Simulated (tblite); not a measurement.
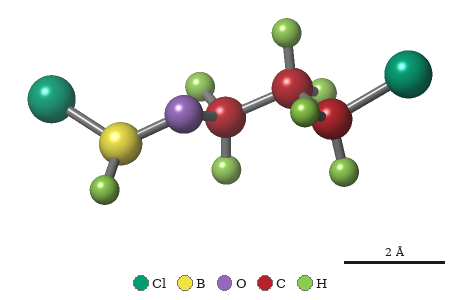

C3H7BCl2O, before the relaxation. The picture is a ball-and-stick view, seen from a free direction.

Computed with GFN2-xTB geometry optimisation, gas phase in tblite 0.8.0.

```xyz
14

Cl    3.6462    1.3668   -0.1882
B     2.5352   -0.0719    0.0926
O     1.1440   -0.1265   -0.3068
C     0.3555    0.4555    0.7040
C    -1.1008    0.4436    0.3882
C    -1.7098   -0.9085    0.1444
Cl   -3.4403   -0.6277   -0.2327
H     3.0892   -1.1392    0.1565
H     0.6919    1.5215    0.7604
H     0.6188   -0.0306    1.6804
H    -1.6485    0.9198    1.2416
H    -1.2834    1.1348   -0.4916
H    -1.2297   -1.3696   -0.7295
H    -1.6690   -1.5685    1.0387
```

### What does the optimiser find from here?

Over 72 geometry steps the energy falls by 133.6 kJ/mol. The largest move after the best rigid fit is that of H8, 1.08 Å. By element the largest moves are H 1.08 Å, O 0.58 Å, Cl 0.52 Å, B 0.36 Å, C 0.28 Å. Some distances before and after: B2–O3 1.448 → 1.317 Å, Cl1–B2 1.839 → 1.736 Å, C5–H12 1.134 → 1.091 Å, C4–C5 1.490 → 1.529 Å. Bond angles that change, for instance: B2–O3–C4 108.9° → 127.2°, C4–C5–C6 115.9° → 110.9°, O3–C4–H9 105.2° → 110.2°. Among other motions, groups turn about B2–O3 by about 75°, O3–C4 by about 55°.

History of the run:

| step | E − E(0), kJ/mol |
| --- | --- |
| 0 | 0.00 |
| 1 | -30.57 |
| 2 | -51.86 |
| 3 | -60.34 |
| 4 | -65.80 |
| 5 | -68.21 |
| 6 | -73.97 |
| 7 | -76.68 |
| 8 | -81.88 |
| 9 | -87.24 |
| 10 | -95.87 |
| 13 | -113.54 |
| 17 | -123.26 |
| 20 | -126.14 |
| 23 | -128.26 |
| 26 | -129.03 |
| 30 | -129.83 |
| 33 | -130.59 |
| 36 | -131.10 |
| 39 | -131.31 |
| 43 | -131.46 |
| 46 | -131.66 |
| 49 | -131.92 |
| 52 | -132.28 |
| 56 | -132.76 |
| 59 | -133.01 |
| 62 | -133.38 |
| 65 | -133.51 |
| 69 | -133.59 |
| 72 | -133.60 |

The structure at the end:

```xyz
14

Cl    3.2104    1.4069    0.0995
B     2.4301   -0.1042   -0.2494
O     1.2260   -0.4024    0.1928
C     0.3737    0.4156    0.9762
C    -1.0029    0.5132    0.3180
C    -1.6631   -0.8547    0.2378
Cl   -3.2461   -0.7346   -0.5733
H     2.9855   -0.9048   -0.8969
H     0.8086    1.4144    1.0912
H     0.2902   -0.0559    1.9615
H    -1.6233    1.1951    0.9010
H    -0.8909    0.9228   -0.6874
H    -1.0534   -1.5452   -0.3437
H    -1.8455   -1.2666    1.2306
```

The end point in the same view:

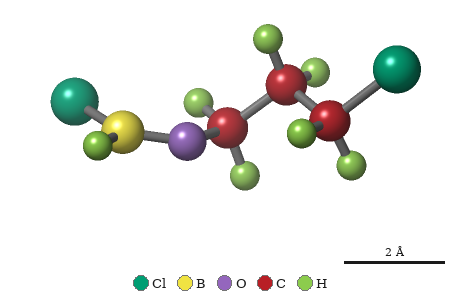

The GFN2-xTB geometry optimisation behind this (14 atoms in its input) took 2.1 s (wall time) on one thread of Intel Xeon at 2.5 GHz, with a peak memory of 0.18 GiB. The host was shared with other jobs.
